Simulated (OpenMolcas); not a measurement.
**Multiconfigurational calculation, with input and output: Pr³⁺ complex**

- system: Pr³⁺ with 6 ligands (F; octahedron, 2.263 Å), embedded in CsCaF3 by model potentials and point charges, whose field is part of the energies.
- method: state-averaged CASSCF, active space 2 electrons in the shell 4f, basis ANO-RCC-VDZP on the metal and ANO-RCC-VDZP on the ligands, DKH2 scalar Hamiltonian, spin-orbit coupling by RASSI with atomic mean-field integrals (OpenMolcas)

The input:
```
&GATEWAY
Basis set
Pr.ANO-RCC-VDZP.
Pr1 0.0 0.0 0.0 Angstrom
End of basis
Basis set
F.ANO-RCC-VDZP.
L1 2.263000 0.000000 0.000000 Angstrom
L2 0.000000 2.263000 0.000000 Angstrom
L3 0.000000 0.000000 2.263000 Angstrom
End of basis
Basis set
Cs.EMB-AIMP.Lopez-Moraza.0s.0s.ECP.CsCaF3.
PseudoCharge
* 16 symmetry-unique lattice sites within 7.6 angstrom
End of basis
Basis set
Ca.EMB-AIMP.Lopez-Moraza.0s.0s.ECP.CsCaF3.
PseudoCharge
* 9 symmetry-unique lattice sites within 7.6 angstrom
End of basis
Basis set
F.EMB-AIMP.Lopez-Moraza.0s.0s.ECP.CsCaF3.
PseudoCharge
* 27 symmetry-unique lattice sites within 7.6 angstrom
End of basis
Symmetry
XYZ
AngMom=0.0 0.0 0.0
AMFI
RICD
XField
1537 Angstrom 0
* Evjen-weighted lattice charges
&SEWARD
&RASSCF
FileOrb=start.orb
Symmetry=1
Spin=3
nActEl=2 0 0
Inactive=30 27
Ras2=0 7
CIRoot=21 21 1
SDav=21
CIMx=300
Iter=150 100
PrWF=0.3
OrbListing=Nothing
MaxOrb=0
LevShft=1.0
>>> COPY $Project.JobIph JOB001
&RASSCF
FileOrb=start.orb
Symmetry=1
Spin=1
nActEl=2 0 0
Inactive=30 27
Ras2=0 7
CIRoot=28 28 1
SDav=28
CIMx=300
Iter=150 100
PrWF=0.3
OrbListing=Nothing
MaxOrb=0
CIOnly
LevShft=1.0
>>> COPY $Project.JobIph JOB002
&RASSI
NrOfJobIphs=2 21 27
1 2 3 4 5 6 7 8 9 10 11 12 13 14 15 16 17 18 19 20 21
1 2 3 4 5 6 7 8 9 10 11 12 13 14 15 16 17 18 19 20 21 22 23 24 25 26 27
IphNames
JOB001
JOB002
EJob
SpinOrbit
DIPRint=1.0
SOCoupling=1000.0
Subsets=2
Property=9
'ANGMOM' 1 'ANGMOM' 2 'ANGMOM' 3 'MLTPL  1' 1 'MLTPL  1' 2 'MLTPL  1' 3
'AMFI' 1 'AMFI' 2 'AMFI' 3
SOProperty=3
'ANGMOM' 1 'ANGMOM' 2 'ANGMOM' 3
```

The file start.orb holds starting orbitals from an earlier step. A driver script formed the levels outside the program, from RASSI's spin-orbit matrix and the active-space energies, averaged over the components of each term or state.

Hardware: 1 thread of Arm Neoverse V1, 24 GiB of memory available, shared host.

Launched with:
```bash
OMP_NUM_THREADS=1 MOLCAS_MEM=2457 MOLCAS_PROJECT=a pymolcas a.inp > a.log  # once for each step of the input, in one work folder
```

Output (extracts):
```
--- SEWARD ---
Basis set label: PR.ANO-RCC...7S6P4D2F1G.

      Electronic valence basis set:
      ------------------
      Associated Effective Charge  59.000000 au
      Associated Actual Charge     59.000000 au
      Nuclear Model: Point charge

      Shell  nPrim  nBasis  Cartesian Spherical Contaminant
         s      25       7        X
         p      22       6        X
         d      15       4                 X
         f      11       2                 X
         g       4       1                 X
                  Relativistic Douglas-Kroll-Hess integrals:
                    - DKH order of Hamiltonian: 2
                    - DKH order of Properties : 0
                  Atomic mean-field integrals
--- RASSCF ---
Wave function specifications:
      -----------------------------

      Number of closed shell electrons         114
      Number of electrons in active shells       2
      Max number of holes in RAS1 space          0
      Max nr of electrons in RAS3 space          0
      Number of inactive orbitals               57
      Number of active orbitals                  7
      Number of secondary orbitals              88
      Spin quantum number                      1.0
      State symmetry                             1
Orbital specifications:
      -----------------------

      Symmetry species                           1   2
                                                ag  au
      Frozen orbitals                            0   0
      Inactive orbitals                         30  27
      Active orbitals                            0   7
      RAS1 orbitals                              0   0
      RAS2 orbitals                              0   7
      RAS3 orbitals                              0   0
      Secondary orbitals                        48  40
      Deleted orbitals                           0   0
      Number of basis functions                 78  74
      Number of CSFs                            21
      Number of root(s) required                21
      Iter CI   SX   CI       RASSCF       Energy    max ROT     max BLB   max BLB  Level Ln srch  Step   QN
          iter iter root      energy       change     param      element    value   shift minimum  type update
 Nr of preliminary CI iterations:   1
      Total energies have been shifted. Add                -9000.00 au
        1   1    9    0  -828.10538149    0.00E+00  -7.30E-02   25  67 2 -3.13E-01*  0.58   0.00    SX    NO
        2   1    9    0  -828.75271193   -6.47E-01* -4.00E-02   30  33 1  1.27E-01*  0.63   0.00    SX    NO
        3   1    9    0  -828.81017562   -5.75E-02* -1.87E-02   30  33 1  6.13E-02*  0.66   0.00    SX    NO
        4   1    8    0  -828.82248927   -1.23E-02* -9.34E-03   30  33 1  3.10E-02*  0.68   0.00    SX    NO
        5   1    8    0  -828.82547277   -2.98E-03* -8.94E-03   30  33 1  1.56E-02*  0.68   2.00    LS   YES
        6   1    8    0  -828.82647456   -1.00E-03* -6.75E-04   10  42 2 -2.97E-03*  0.69   1.05    QN   YES
        7   1    7    0  -828.82651756   -4.30E-05* -3.33E-04   10  42 2 -1.17E-03*  0.69   1.50    LS   YES
        8   1    7    0  -828.82652289   -5.33E-06* -2.52E-04   12  31 2  7.26E-04*  0.69   1.01    QN   YES
        9   1    6    0  -828.82652636   -3.47E-06* -1.86E-04   12  31 2  3.87E-04*  0.69   1.27    QN   YES
       10   1    6    0  -828.82652698   -6.16E-07* -9.39E-05   12  31 2  1.45E-04*  0.69   1.35    QN   YES
       11   1    5    0  -828.82652709   -1.12E-07* -1.91E-05   10  42 2  3.48E-05   0.69   1.16    QN   YES
       12   1    5    0  -828.82652710   -8.69E-09   5.37E-06   12  48 1 -8.87E-06   0.69   1.28    QN   YES
      Convergence after 12 iterations
       13   1    5    0  -828.82652710   -8.89E-10   5.37E-06   25  32 1  3.04E-06   0.69   1.28    QN   YES
      Natural orbitals and occupation numbers for root  1
      sym 2:   0.636383   0.317047   0.046570   0.046570   0.317047   0.636383   0.000000
      Natural orbitals and occupation numbers for root  2
      sym 2:   0.047203   0.315791  -0.000000   0.637005   0.047203   0.315791   0.637005
      Natural orbitals and occupation numbers for root  3
      sym 2:  -0.000000   0.314127   0.637823   0.048050   0.637823   0.314127   0.048050
::    RASSCF root number  1 Total energy:  -9828.85718856
::    RASSCF root number  2 Total energy:  -9828.85718856
::    RASSCF root number  3 Total energy:  -9828.85718856
::    RASSCF root number  4 Total energy:  -9828.85325994
::    RASSCF root number  5 Total energy:  -9828.85325994
::    RASSCF root number  6 Total energy:  -9828.85325994
::    RASSCF root number  7 Total energy:  -9828.85181437
::    RASSCF root number  8 Total energy:  -9828.85181437
::    RASSCF root number  9 Total energy:  -9828.85155938
::    RASSCF root number 10 Total energy:  -9828.85155938
::    RASSCF root number 11 Total energy:  -9828.85155938
::    RASSCF root number 12 Total energy:  -9828.82754561
::    RASSCF root number 13 Total energy:  -9828.82754561
::    RASSCF root number 14 Total energy:  -9828.82754561
::    RASSCF root number 15 Total energy:  -9828.82553825
::    RASSCF root number 16 Total energy:  -9828.82553825
::    RASSCF root number 17 Total energy:  -9828.82553825
::    RASSCF root number 18 Total energy:  -9828.82394964
::    RASSCF root number 19 Total energy:  -9828.72807182
::    RASSCF root number 20 Total energy:  -9828.72807182
::    RASSCF root number 21 Total energy:  -9828.72807182
--- RASSCF ---
Wave function specifications:
      -----------------------------

      Number of closed shell electrons         114
      Number of electrons in active shells       2
      Max number of holes in RAS1 space          0
      Max nr of electrons in RAS3 space          0
      Number of inactive orbitals               57
      Number of active orbitals                  7
      Number of secondary orbitals              88
      Spin quantum number                      0.0
      State symmetry                             1
Orbital specifications:
      -----------------------

      Symmetry species                           1   2
                                                ag  au
      Frozen orbitals                            0   0
      Inactive orbitals                         30  27
      Active orbitals                            0   7
      RAS1 orbitals                              0   0
      RAS2 orbitals                              0   7
      RAS3 orbitals                              0   0
      Secondary orbitals                        48  40
      Deleted orbitals                           0   0
      Number of basis functions                 78  74
      Number of CSFs                            28
      Number of root(s) required                28
      Iter CI   SX   CI       RASSCF       Energy    max ROT     max BLB   max BLB  Level Ln srch  Step   QN
          iter iter root      energy       change     param      element    value   shift minimum  type update
 Nr of preliminary CI iterations:   1
        1   1    0    0 -9828.76350893    0.00E+00   0.00E+00   34  41 2 -5.12E-03*  0.00   0.00    SX    NO
      Natural orbitals and occupation numbers for root  1
      sym 2:   0.958659   0.000000   0.121672   0.095210   0.072480   0.719980   0.031998
      Natural orbitals and occupation numbers for root  2
      sym 2:   0.040542  -0.000000   0.452347   0.212460   1.092326   0.065796   0.136530
      Natural orbitals and occupation numbers for root  3
      sym 2:   0.516355   0.516355  -0.000000   0.239129   0.239129   0.244516   0.244516
::    RASSCF root number  1 Total energy:  -9828.82540796
::    RASSCF root number  2 Total energy:  -9828.82540796
::    RASSCF root number  3 Total energy:  -9828.82446998
::    RASSCF root number  4 Total energy:  -9828.82446998
::    RASSCF root number  5 Total energy:  -9828.82446998
::    RASSCF root number  6 Total energy:  -9828.82352350
::    RASSCF root number  7 Total energy:  -9828.82006989
::    RASSCF root number  8 Total energy:  -9828.82006989
::    RASSCF root number  9 Total energy:  -9828.82006989
::    RASSCF root number 10 Total energy:  -9828.76163099
::    RASSCF root number 11 Total energy:  -9828.76163099
::    RASSCF root number 12 Total energy:  -9828.76163099
::    RASSCF root number 13 Total energy:  -9828.75578275
::    RASSCF root number 14 Total energy:  -9828.75578275
::    RASSCF root number 15 Total energy:  -9828.74262454
::    RASSCF root number 16 Total energy:  -9828.74174240
::    RASSCF root number 17 Total energy:  -9828.74174240
::    RASSCF root number 18 Total energy:  -9828.74174240
::    RASSCF root number 19 Total energy:  -9828.74060584
::    RASSCF root number 20 Total energy:  -9828.74060584
::    RASSCF root number 21 Total energy:  -9828.74060584
::    RASSCF root number 22 Total energy:  -9828.73736319
::    RASSCF root number 23 Total energy:  -9828.73494968
::    RASSCF root number 24 Total energy:  -9828.73494968
::    RASSCF root number 25 Total energy:  -9828.73494968
::    RASSCF root number 26 Total energy:  -9828.73389496
::    RASSCF root number 27 Total energy:  -9828.73389496
::    RASSCF root number 28 Total energy:  -9828.57416081
--- RASSI ---
SPIN-FREE ENERGIES:
  (Shifted by EMIN (a.u.) =      -9828.8571885550)

 SF State       Relative EMIN(au)   Rel lowest level(eV)    D:o, cm**(-1)

     1             0.0000000000        0.0000000000              0.0000
     2             0.0000000000        0.0000000000              0.0000
     3             0.0000000000        0.0000000000              0.0000
     4             0.0039286145        0.1069030467            862.2312
     5             0.0039286145        0.1069030467            862.2312
     6             0.0039286145        0.1069030467            862.2312
     7             0.0053741834        0.1462389792           1179.4969
     8             0.0053741834        0.1462389792           1179.4969
     9             0.0056291702        0.1531775237           1235.4600
    10             0.0056291702        0.1531775237           1235.4600
    11             0.0056291702        0.1531775237           1235.4600
    12             0.0296429413        0.8066255263           6505.8736
    13             0.0296429413        0.8066255263           6505.8736
    14             0.0296429413        0.8066255263           6505.8736
    15             0.0316503089        0.8612487797           6946.4399
    16             0.0316503089        0.8612487797           6946.4399
    17             0.0316503089        0.8612487797           6946.4399
    22             0.0317805778        0.8647935788           6975.0306
    23             0.0317805778        0.8647935788           6975.0306
    24             0.0327185614        0.8903174108           7180.8942
    25             0.0327185614        0.8903174108           7180.8942
    26             0.0327185614        0.8903174108           7180.8942
    18             0.0332389143        0.9044769367           7295.0985
    27             0.0336650405        0.9160724206           7388.6224
    28             0.0371186544        1.0100500429           8146.6030
    29             0.0371186544        1.0100500429           8146.6030
    30             0.0371186544        1.0100500429           8146.6030
    31             0.0955575460        2.6002532938          20972.4572
    32             0.0955575460        2.6002532938          20972.4572
    33             0.0955575460        2.6002532938          20972.4572
    34             0.1014057893        2.7593920997          22255.9982
    35             0.1014057893        2.7593920997          22255.9982
    36             0.1145639989        3.1174452242          25143.8914
    37             0.1154461385        3.1414494654          25337.4987
    38             0.1154461385        3.1414494654          25337.4987
    39             0.1154461385        3.1414494654          25337.4987
    40             0.1165826972        3.1723768032          25586.9445
    41             0.1165826972        3.1723768032          25586.9445
    42             0.1165826972        3.1723768032          25586.9445
    43             0.1198253462        3.2606137781          26298.6237
Eigenvalues of complex Hamiltonian:
   -----------------------------------
  (Shifted by EMIN (a.u.) =      -9828.8571885550)

 SO State       Relative EMIN(au)   Rel lowest level(eV)    D:o, cm**(-1)

     1            -0.0118647995        0.0000000000              0.0000
     2            -0.0098504033        0.0548145128            442.1089
     3            -0.0098504033        0.0548145127            442.1089
     4            -0.0098504034        0.0548145120            442.1089
     5            -0.0081121404        0.1021150564            823.6135
     6            -0.0081121404        0.1021150570            823.6135
     7            -0.0064203906        0.1481499146           1194.9096
     8            -0.0064203906        0.1481499141           1194.9096
     9            -0.0064203906        0.1481499141           1194.9096
    10             0.0003531223        0.3324665893           2681.5239
    11             0.0003531223        0.3324665896           2681.5239
    12             0.0003531223        0.3324665906           2681.5239
    13             0.0009806909        0.3495436008           2819.2593
    14             0.0009806909        0.3495436008           2819.2593
    15             0.0009806909        0.3495436006           2819.2593
    16             0.0023453071        0.3866767006           3118.7579
    17             0.0023453071        0.3866766994           3118.7579
    18             0.0035066099        0.4182773601           3373.6344
    19             0.0035066099        0.4182773601           3373.6344
    20             0.0035066100        0.4182773602           3373.6344
    21             0.0102966447        0.6030436193           4863.8748
    22             0.0102966447        0.6030436180           4863.8748
    23             0.0106990324        0.6139931446           4952.1887
    24             0.0106990323        0.6139931433           4952.1887
    25             0.0106990324        0.6139931442           4952.1887
    26             0.0127345900        0.6693834885           5398.9419
    27             0.0135857755        0.6925454272           5585.7556
    28             0.0135857755        0.6925454271           5585.7556
    29             0.0135857755        0.6925454270           5585.7556
    30             0.0139986722        0.7037809189           5676.3759
    31             0.0139986722        0.7037809187           5676.3759
    32             0.0139986722        0.7037809189           5676.3759
    33             0.0141848354        0.7088466776           5717.2340
    34             0.0221848563        0.9265383367           7473.0357
    35             0.0221848564        0.9265383379           7473.0357
    36             0.0229305282        0.9468291026           7636.6917
    37             0.0229305282        0.9468291019           7636.6917
    38             0.0229305282        0.9468291018           7636.6917
    39             0.0278470325        1.0806139983           8715.7397
    40             0.0278470324        1.0806139979           8715.7397
    41             0.0279233764        1.0826914231           8732.4952
Weights of the five most important spin-orbit-free states for each spin-orbit state.

 SO State  Total energy (au)           Spin-free states, spin, and weights
 -------------------------------------------------------------------------------------------------------
    1        -0.011865       1 1.0  0.3260    2 1.0  0.3260    3 1.0  0.3260   27 0.0  0.0213   13 1.0  0.0002
    2        -0.009850       3 1.0  0.2975    2 1.0  0.2962    5 1.0  0.1437    6 1.0  0.1431    8 1.0  0.0746
    3        -0.009850       3 1.0  0.2986    1 1.0  0.2962    4 1.0  0.1437    6 1.0  0.1435    8 1.0  0.0602
    4        -0.009850       2 1.0  0.2986    1 1.0  0.2975    5 1.0  0.1435    4 1.0  0.1430    7 1.0  0.0896
    5        -0.008112       6 1.0  0.3852   11 1.0  0.1178   10 1.0  0.1106    5 1.0  0.1064    4 1.0  0.0897
    6        -0.008112       4 1.0  0.2978    5 1.0  0.2811    9 1.0  0.1521    3 1.0  0.1064   10 1.0  0.0421
    7        -0.006420       8 1.0  0.3876   11 1.0  0.2645   10 1.0  0.2639    2 1.0  0.0269    1 1.0  0.0268
    8        -0.006420       7 1.0  0.2824    9 1.0  0.2647   10 1.0  0.1400   11 1.0  0.1244    8 1.0  0.1086
    9        -0.006420       7 1.0  0.3007    9 1.0  0.2637   11 1.0  0.1402   10 1.0  0.1252    8 1.0  0.0903
   10         0.000353       5 1.0  0.2546    6 1.0  0.2535    3 1.0  0.1943    2 1.0  0.1933    8 1.0  0.0789
   11         0.000353       4 1.0  0.2547    6 1.0  0.2542    3 1.0  0.1949    1 1.0  0.1933    8 1.0  0.0638
   12         0.000353       5 1.0  0.2543    4 1.0  0.2535    2 1.0  0.1949    1 1.0  0.1943    7 1.0  0.0949
```

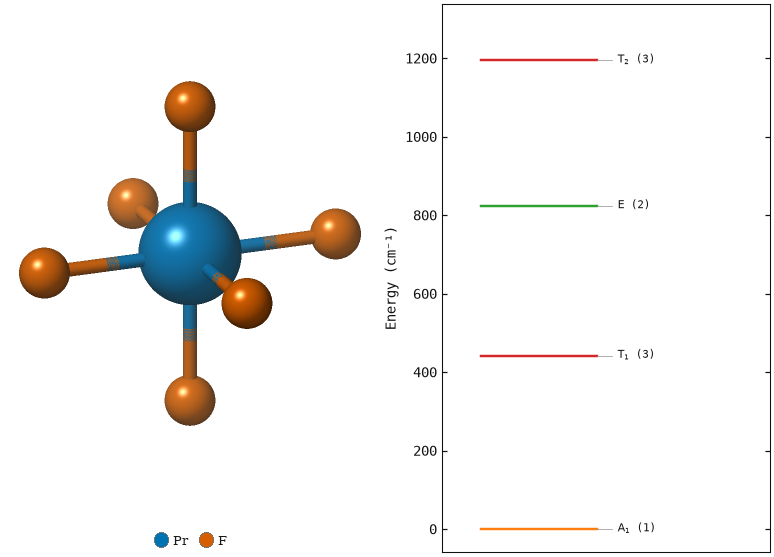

**Figure 1.** Pr³⁺ (4f²) as a dopant in CsCaF₃, a cluster with its 6 nearest F⁻ at 2.263 Å (octahedron) embedded in model potentials and point charges; the geometry was set, not optimised, and its levels. Labels give the representation in O, Td, D4 or D3 as the site allows (double group for half-integer spin) where it could be assigned and, in brackets, the degeneracy; spin-free states, where drawn, share the zero of the spin-orbit levels. The ground level is A₁, non-degenerate, 98 % from states of spin multiplicity 3 (of the 28 states of multiplicity 1, 27 enter the spin-orbit step), effective J = 4.01, with |mJ| = 0 the largest share (58 %). The next level lies at 442 cm⁻¹ (T₁). The lowest J multiplet spreads over 1,190 cm⁻¹. The active orbitals hold 99 to 100 % metal character (Löwdin), and the Mulliken charge of the metal is +2.32.

Key numbers:

- outcome: converged
- energy of the lowest spin-free term: −9828.85719 hartree
- energy of the lowest spin-orbit level: −9828.86905 hartree
- largest spread among components of a term: 0.0 cm⁻¹
- wall time: 24 s
- peak memory: 0.6 GiB

Notes:

Without dynamic correlation the splittings between terms come out too large, often by 20 to 50 %. To bear in mind: the geometry is set by hand, with no relaxation.
